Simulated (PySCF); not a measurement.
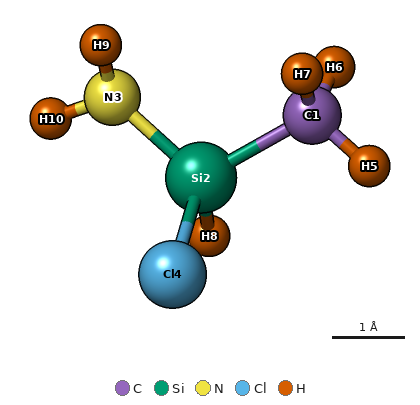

Fig. 1: The structure as given in the input (ball-and-stick view, seen at a tilt; atoms are numbered from 1 in the order of the input).

# CH6ClNSi: property calculation

The run: property calculation of CH6ClNSi. Method and program: BP86/def2-TZVP, RKS (PySCF 2.14.0).

The geometry comes from this level: PBE0-D4/def2-TZVP.

Input file (run.py):
```python
import numpy
from pyscf import gto, scf, dft, lo

mol = gto.M(
    atom=[
    ('C', (-0.924300, 0.960300, -0.429600)),
    ('Si', (-0.055600, -0.637600, -0.073400)),
    ('N', (1.200800, -0.379200, 1.050800)),
    ('Cl', (0.594900, -1.392500, -1.900800)),
    ('H', (-1.720000, 0.809500, -1.161600)),
    ('H', (-1.359500, 1.369700, 0.485000)),
    ('H', (-0.226900, 1.694300, -0.841400)),
    ('H', (-0.936500, -1.689500, 0.482600)),
    ('H', (1.847500, 0.382600, 0.917600)),
    ('H', (1.662700, -1.168700, 1.473800)),
],
    basis='def2-tzvp',
    max_memory=1860,
    charge=0,
    verbose=3,
)

mf = dft.RKS(mol)
mf.xc = 'bp86'
mf.conv_tol = 1e-06
mf.grids.level = 4
mf.kernel()

etot = mf.e_tot
print('E(%s) = %.9f' % ('BP86', etot))
dip = mf.dip_moment()
pop, q = mf.mulliken_pop()
quad = mf.quad_moment()
occ = mf.mo_coeff[:, mf.mo_occ > 0]
iaos = lo.vec_lowdin(lo.iao.iao(mol, occ), mf.get_ovlp())
c = iaos.T @ mf.get_ovlp() @ occ
pop_iao, q_iao = scf.hf.mulliken_pop(lo.iao.reference_mol(mol), (c * mf.mo_occ[mf.mo_occ > 0]) @ c.T, numpy.eye(c.shape[0]), verbose=0)
print('IAO charges', numpy.round(q_iao, 4))
```

Run as:
```bash
OMP_NUM_THREADS=1 python run.py
```

The program's output:
```
converged SCF energy = -846.393879823634
E(BP86) = -846.393879824
Dipole moment(X, Y, Z, Debye):  0.54631,  1.20087,  1.49583
 ** Mulliken pop  **
pop of  0 C 1s            0.85518
pop of  0 C 2s            1.11503
pop of  0 C 3s            0.51954
pop of  0 C 4s            0.64241
pop of  0 C 5s            0.11873
pop of  0 C 2px           0.44985
pop of  0 C 2py           0.45572
pop of  0 C 2pz           0.44993
pop of  0 C 3px           0.43182
pop of  0 C 3py           0.45742
pop of  0 C 3pz           0.42521
pop of  0 C 4px           0.17832
pop of  0 C 4py           0.16759
pop of  0 C 4pz           0.17394
pop of  0 C 3dxy          0.00229
pop of  0 C 3dyz          0.00152
pop of  0 C 3dz^2         0.00142
pop of  0 C 3dxz          0.00344
pop of  0 C 3dx2-y2       0.00075
pop of  0 C 4dxy          0.00069
pop of  0 C 4dyz          0.00254
pop of  0 C 4dz^2         0.00049
pop of  0 C 4dxz          0.00065
pop of  0 C 4dx2-y2       0.00225
pop of  0 C 4f-3          0.00011
pop of  0 C 4f-2          0.00049
pop of  0 C 4f-1         -0.00000
pop of  0 C 4f+0          0.00011
pop of  0 C 4f+1          0.00034
pop of  0 C 4f+2          0.00005
pop of  0 C 4f+3          0.00017
pop of  1 Si 1s           2.00507
pop of  1 Si 2s           0.56783
pop of  1 Si 3s           1.39427
pop of  1 Si 4s           0.89144
pop of  1 Si 5s           0.28560
pop of  1 Si 2px          1.37803
pop of  1 Si 2py          1.38006
pop of  1 Si 2pz          1.37409
pop of  1 Si 3px          0.55636
pop of  1 Si 3py          0.55525
pop of  1 Si 3pz          0.55851
pop of  1 Si 4px          0.21291
pop of  1 Si 4py          0.22046
pop of  1 Si 4pz          0.19758
pop of  1 Si 5px          0.37855
pop of  1 Si 5py          0.45009
pop of  1 Si 5pz          0.32948
pop of  1 Si 6px          0.08268
pop of  1 Si 6py          0.09519
pop of  1 Si 6pz          0.05751
pop of  1 Si 3dxy         0.04657
pop of  1 Si 3dyz         0.03919
pop of  1 Si 3dz^2        0.05442
pop of  1 Si 3dxz         0.05495
pop of  1 Si 3dx2-y2      0.02920
pop of  1 Si 4dxy         0.05683
pop of  1 Si 4dyz         0.05532
pop of  1 Si 4dz^2        0.05944
pop of  1 Si 4dxz         0.05873
pop of  1 Si 4dx2-y2      0.03336
pop of  1 Si 4f-3         0.00789
pop of  1 Si 4f-2         0.01193
pop of  1 Si 4f-1         0.00693
pop of  1 Si 4f+0         0.01365
pop of  1 Si 4f+1         0.01195
pop of  1 Si 4f+2         0.00976
pop of  1 Si 4f+3         0.00634
pop of  2 N 1s            0.81820
pop of  2 N 2s            1.15222
pop of  2 N 3s            0.55134
pop of  2 N 4s            0.76593
pop of  2 N 5s            0.18176
pop of  2 N 2px           0.53276
pop of  2 N 2py           0.49521
pop of  2 N 2pz           0.56573
pop of  2 N 3px           0.54640
pop of  2 N 3py           0.48680
pop of  2 N 3pz           0.59061
pop of  2 N 4px           0.26569
pop of  2 N 4py           0.20979
pop of  2 N 4pz           0.39680
pop of  2 N 3dxy          0.00193
pop of  2 N 3dyz          0.00048
pop of  2 N 3dz^2         0.00054
pop of  2 N 3dxz          0.00052
pop of  2 N 3dx2-y2       0.00020
pop of  2 N 4dxy          0.00323
pop of  2 N 4dyz          0.00198
pop of  2 N 4dz^2         0.00363
pop of  2 N 4dxz          0.00185
pop of  2 N 4dx2-y2      -0.00000
pop of  2 N 4f-3          0.00010
pop of  2 N 4f-2          0.00044
pop of  2 N 4f-1          0.00013
pop of  2 N 4f+0          0.00026
pop of  2 N 4f+1          0.00040
pop of  2 N 4f+2          0.00022
pop of  2 N 4f+3          0.00032
pop of  3 Cl 1s           2.01355
pop of  3 Cl 2s           0.42936
pop of  3 Cl 3s           1.52465
pop of  3 Cl 4s           1.14682
pop of  3 Cl 5s           0.79530
pop of  3 Cl 2px          1.39954
pop of  3 Cl 2py          1.39952
pop of  3 Cl 2pz          1.39344
pop of  3 Cl 3px          0.55266
pop of  3 Cl 3py          0.55261
pop of  3 Cl 3pz          0.55558
pop of  3 Cl 4px          0.39324
pop of  3 Cl 4py          0.39316
pop of  3 Cl 4pz          0.35960
pop of  3 Cl 5px          0.96311
pop of  3 Cl 5py          0.96206
pop of  3 Cl 5pz          0.88221
pop of  3 Cl 6px          0.54360
pop of  3 Cl 6py          0.53706
pop of  3 Cl 6pz          0.43615
pop of  3 Cl 3dxy         0.00043
pop of  3 Cl 3dyz         0.00191
pop of  3 Cl 3dz^2        0.00247
pop of  3 Cl 3dxz         0.00162
pop of  3 Cl 3dx2-y2      0.00027
pop of  3 Cl 4dxy         0.00199
pop of  3 Cl 4dyz         0.00696
pop of  3 Cl 4dz^2        0.00852
pop of  3 Cl 4dxz         0.00649
pop of  3 Cl 4dx2-y2      0.00128
pop of  3 Cl 4f-3         0.00003
pop of  3 Cl 4f-2         0.00031
pop of  3 Cl 4f-1         0.00053
pop of  3 Cl 4f+0         0.00047
pop of  3 Cl 4f+1         0.00049
pop of  3 Cl 4f+2         0.00020
pop of  3 Cl 4f+3         0.00004
pop of  4 H 1s            0.27076
pop of  4 H 2s            0.47412
pop of  4 H 3s            0.09077
pop of  4 H 2px           0.00867
pop of  4 H 2py           0.00591
pop of  4 H 2pz           0.00789
pop of  5 H 1s            0.27076
pop of  5 H 2s            0.47464
pop of  5 H 3s            0.09529
pop of  5 H 2px           0.00610
pop of  5 H 2py           0.00687
pop of  5 H 2pz           0.00942
pop of  6 H 1s            0.27047
pop of  6 H 2s            0.47561
pop of  6 H 3s            0.09976
pop of  6 H 2px           0.00766
pop of  6 H 2py           0.00916
pop of  6 H 2pz           0.00583
pop of  7 H 1s            0.25201
pop of  7 H 2s            0.53652
pop of  7 H 3s            0.25027
pop of  7 H 2px           0.00278
pop of  7 H 2py           0.00381
pop of  7 H 2pz           0.00167
pop of  8 H 1s            0.27145
pop of  8 H 2s            0.40301
pop of  8 H 3s            0.05615
pop of  8 H 2px           0.01390
pop of  8 H 2py           0.01408
pop of  8 H 2pz           0.01145
pop of  9 H 1s            0.27151
pop of  9 H 2s            0.40047
pop of  9 H 3s            0.05365
pop of  9 H 2px           0.01160
pop of  9 H 2py           0.01382
pop of  9 H 2pz           0.01403
 ** Mulliken atomic charges  **
charge of    0C =     -0.45801
charge of    1Si =      0.47259
charge of    2N =     -0.57549
charge of    3Cl =     -0.26722
charge of    4H =      0.14188
charge of    5H =      0.13692
charge of    6H =      0.13153
charge of    7H =     -0.04706
charge of    8H =      0.22996
charge of    9H =      0.23492
Traceless quadrupole moment (Debye*A):

IAO charges [-0.7556  1.0458 -0.8439 -0.3618  0.172   0.1686  0.1645 -0.1401  0.2727
  0.2777]
```

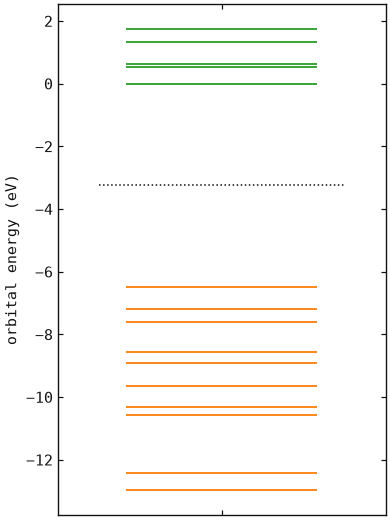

Fig. 2: Orbital energies near the frontier; the dotted line parts filled from empty levels, and levels within 0.02 eV of each other stand side by side. Highest filled −6.50 eV, lowest empty 0.00 eV, 6.50 eV apart.

Summary:

- outcome: converged
- total energy: −846.393880 hartree
- basis functions: 172
- HOMO: −6.50 eV
- LUMO: 0.00 eV
- dipole moment: 1.99 D
- hardware: 1 thread of Arm Neoverse V2, 24 GiB of memory available, shared host
- wall time: 30 s
- peak memory: 1.4 GiB
